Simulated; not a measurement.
# SbSe3N: one candidate of a structure search, part 2 of 2

Where does this trial cell of SbSe3N go when cell and atoms are let free?

DFT PBE, scalar-relativistic, plane waves, PAW. Earlier steps stand in the parts before.

### Step 4. Relaxation on the finer mesh

The end of the coarse run is made exact in the group found at a tolerance of 0.06 Å and reduced to its primitive cell.

input.yaml

```yaml
crystal:
  lattice:
    - [5.9545539998, 0.0, 0.0]
    - [-2.9772769999, 5.156795032, 0.0]
    - [0.0, 0.0, 3.9935502311]
  atoms:
    - { symbol: Sb, position: [0.0, 0.0, 0.5] }
    - { symbol: Se, position: [0.4561136918, 0.0, 0.5] }
    - { symbol: Se, position: [0.0, 0.4561136918, 0.5] }
    - { symbol: Se, position: [0.5438863082, 0.5438863082, 0.5] }
    - { symbol: "N", position: [0.0, 0.0, 0.0] }
basis:
  ecutwfc: 420
kpoints:
  mp_grid: { grid: [6, 6, 10] }
hamiltonian:
  xc: pbe
scf:
  occupations: { method: gaussian, width: 0.1 }
output:
  forces: true
  stress: true
  eigenvalues: true
  write_density: true
  write_potential: true
  elf: true
  volumetric_format: npy
relax:
  adjacent_minimum: "off"
  f_tol: 0.01
  max_steps: 80
  cell: { stress_tol: 0.05 }
```

Command:

```console
$ dft run input.yaml --threads 1 --pin off --max-ram 2560MiB --backend cpu --events-out ev --progress --plain --runs-dir out
```

The program printed, shortened:

```text
Warning: RAYON_NUM_THREADS=1 ignored (pool sized by the plan → 1); use --threads N
[...]
Pseudopotentials: kind: paw
Pseudopotential: Sb, paw, valence charge 15, recommended cutoff 420 eV (normal), Sb.paw
Pseudopotential: Se, paw, valence charge 16, recommended cutoff 420 eV (normal), Se.paw
Pseudopotential: N, paw, valence charge 5, recommended cutoff 420 eV (normal), N.paw
Functional definition: PBE
[...]
Crystal: 5 atoms, lattice volume = 122.628 Å³
Basis set: ecut = 420 eV, 2377 PW (Γ), exchange–correlation on 80×80×54 points (8 copies of the dense FFT grid, shifted against one another)
Bands: 41, of which v1, the nominal top of the filled ones, is band 34 counted from 1 (33 counted from 0)
Symmetry: 12 space group operations
Space group: P-62m (ITA 189), of the structure as read, at distance tolerance 5.0e-5 Å
k-points: 42 of 360 (time reversal used)
[...]
--- Stress (GPa, compression-positive) ---
       -0.005552      -0.000000       0.000000
       -0.000000      -0.005552       0.000000
        0.000000       0.000000      -0.037902
  P = ⅓ Tr σ = -0.0163 GPa (-0.163 kbar)
--- Band table (eV; the first three rows and the last of 42) ---
[...]
--- Relaxed structure (5 steps of the walk, 5 accepted, 1 SCFs on fresh bases) ---
  F+E_penalty+E_count = -23271.02101781 eV   max|allowed force component| = 3.626e-4 eV/Å   (the final SCF, on the basis selected at the relaxed cell)
  cell:  # Å, volume = 119.9108 Å³
    - [5.93234108779655, 0.0, 0.0]
    - [-2.966170543898275, 5.137558085946024, 0.0]
    - [0.0, 0.0, 3.934372128148636]
  atoms:
    - { symbol: Sb, position: [1.2916738829022883e-20, 8.409891537314279e-20, 0.5] }
    - { symbol: Se, position: [0.46357124175419917, 8.40989153731431e-20, 0.5] }
    - { symbol: Se, position: [-8.326672684688674e-17, 0.463571241754199, 0.5] }
    - { symbol: Se, position: [0.5364287582458008, 0.5364287582458008, 0.5] }
    - { symbol: N, position: [1.2916738829020849e-20, 8.409891537314286e-20, 0.0] }
```

Wall time 4.2 min (1 thread of Arm Neoverse N1, shared host); peak memory 0.47 GiB.

The steps of the relaxation:

| step | E - E(step 1) (eV/cell) | largest force component (eV/Å) | pressure (GPa) | volume (Å³) |
| --- | --- | --- | --- | --- |
| 1 | 0.0000 | 0.1056 | -0.70 | 122.63 |
| 2 | -0.0132 | 0.0199 | -0.16 | 120.57 |
| 3 | -0.0173 | 0.0117 | 0.05 | 119.91 |
| 4 | -0.0173 | 0.0005 | -0.05 | 120.01 |
| 5 | -0.0174 | 0.0003 | 0.00 | 119.91 |
| 6 | -0.0161 | 0.0004 | -0.02 | 119.91 |

Step 1 is the start. Step 6 repeats the geometry before it on a plane-wave basis chosen anew for that cell, so its energy need not be comparable with the rows above.

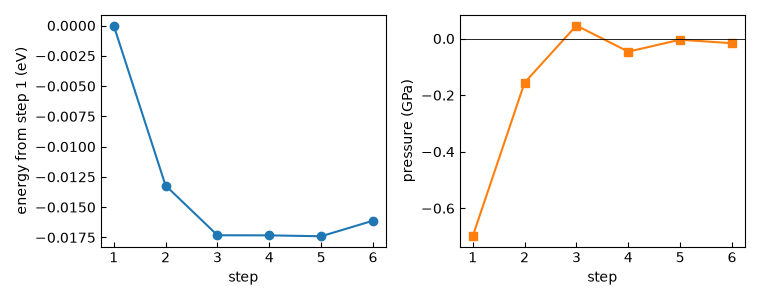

Energy and pressure along the relaxation.

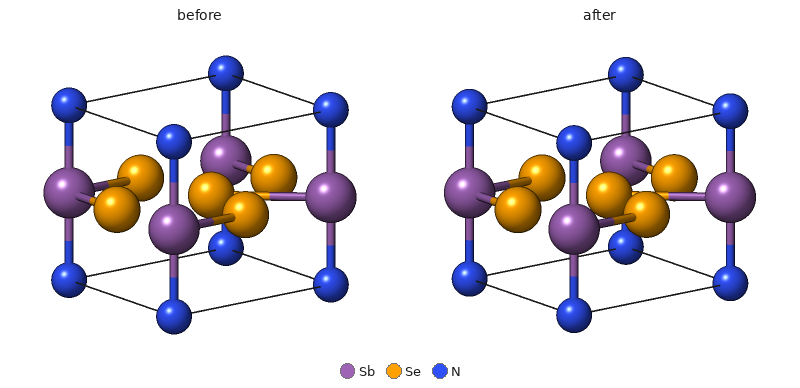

Before and after, at one scale. The change is too small to see at this scale.

|  | before | after | change |
| --- | --- | --- | --- |
| a (Å) | 5.955 | 5.932 | -0.4 % |
| b (Å) | 5.955 | 5.932 | -0.4 % |
| c (Å) | 3.994 | 3.934 | -1.5 % |
| volume (Å³/atom) | 24.53 | 23.98 | -2.2 % |
| shortest distance (Å) | 1.997 | 1.967 | -1.5 % |
| space group (0.01 Å) | P-62m | P-62m | same |

Forces and stress were held to the start's 12 operations: a distortion of lower symmetry was not tested.

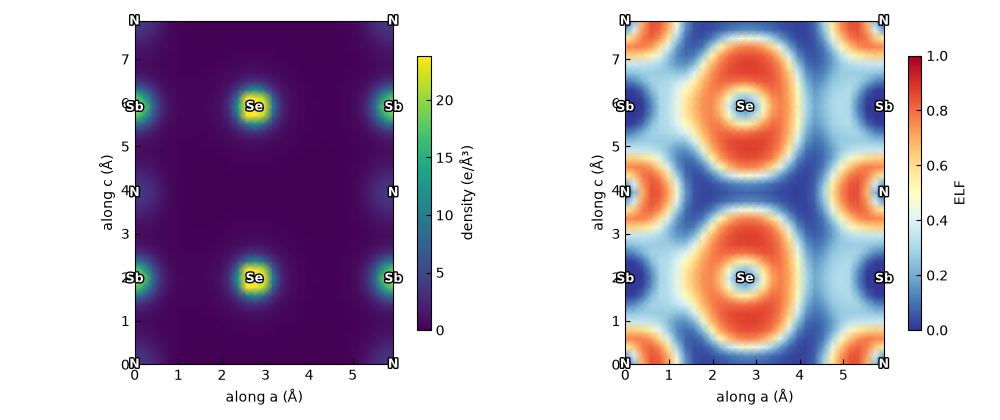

Density (left) and ELF (right) in a lattice plane of the grid's cell (edges 5.93 and 3.93 Å, at 0.000 of the third edge), which holds Sb and Se and N. Only atoms in the plane are labelled; the density scale stops at 23.86 e/Å³. Both are smooth fields of the valence electrons: close to the nuclei they are not physical.

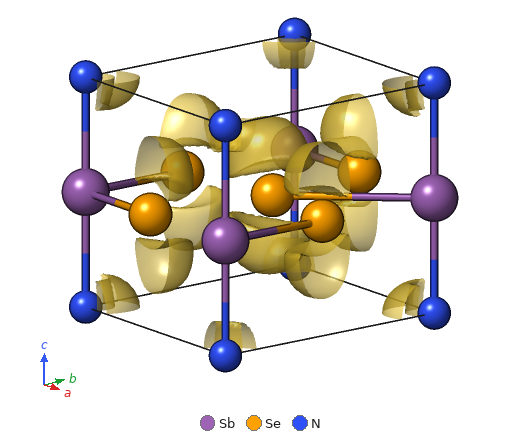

Surface of ELF = 0.79, drawn in one cell.

Maxima of ELF outside the ion cores: 0.87 beside Se, off the lines to its neighbours, 1.0 Å from Se; 0.85 beside N, off the lines to its neighbours, 0.7 Å from N.

### Step 5. A further run, with the input changed

input.yaml

```yaml
crystal:
  lattice:
    - [5.9323410878, 0.0, 0.0]
    - [-2.9661705439, 5.1375580859, 0.0]
    - [0.0, 0.0, 3.9343721281]
  atoms:
    - { symbol: Sb, position: [0.0, 0.0, 0.5] }
    - { symbol: Se, position: [0.4635712418, 0.0, 0.5] }
    - { symbol: Se, position: [0.0, 0.4635712418, 0.5] }
    - { symbol: Se, position: [0.5364287582, 0.5364287582, 0.5] }
    - { symbol: "N", position: [0.0, 0.0, 0.0] }
basis:
  ecutwfc: 420
kpoints:
  mp_grid: { grid: [6, 6, 10], kspacing: 0.3 }
hamiltonian:
  xc: pbe
scf:
  occupations: { method: gaussian, width: 0.1 }
  max_iter: 50
output:
  forces: true
  eigenvalues: true
  stress: true
```

Command:

```console
$ dft run input.yaml --threads 1 --pin off --max-ram 2560MiB --backend cpu --events-out ev --progress --plain --runs-dir out
```

The program printed:

```text
Error: invalid value for `kpoints.mp_grid.kspacing`: mutually exclusive with `grid` — set one or the other
```

Wall time 0.11 s (1 thread of Arm Neoverse N1, shared host); peak memory 0.074 GiB.

### Step 6. Reading the log

The program refused the input before any cycle. The line that matters: «invalid value for `kpoints.mp_grid.kspacing`: mutually exclusive with `grid` — set one or the other»

Look at the input: kpoints.mp_grid.kspacing is 0.3. The mesh can't be built from what was typed.

What to do: delete kpoints.mp_grid.kspacing.

### Step 7. Summary of results

What follows sums up all 2 parts. Changes of volume or cell count from the first structure of part 1.

| quantity | value |
| --- | --- |
| symmetry at the end (tolerance 0.05 Å) | space group P-62m (No. 189) |
| conventional cell | a = 5.932 Å, b = 5.932 Å, c = 3.934 Å, α = 90.00°, β = 90.00°, γ = 120.00° |
| volume | 23.98 Å³/atom |
| energy over the elements (uncorrected; H, N, O, F and Cl as molecules) | +0.95 eV/atom |
| gap on the mesh | none (metal) |

The space group P-62m (No. 189) is kept, and the volume per atom shrinks by 18.5 % from the first guess. The formation energy is positive, so the separate elements lie lower. No finished test with a distortion of lower symmetry is shown, so the end may be a saddle point. The runs treat Sb without spin-orbit coupling.
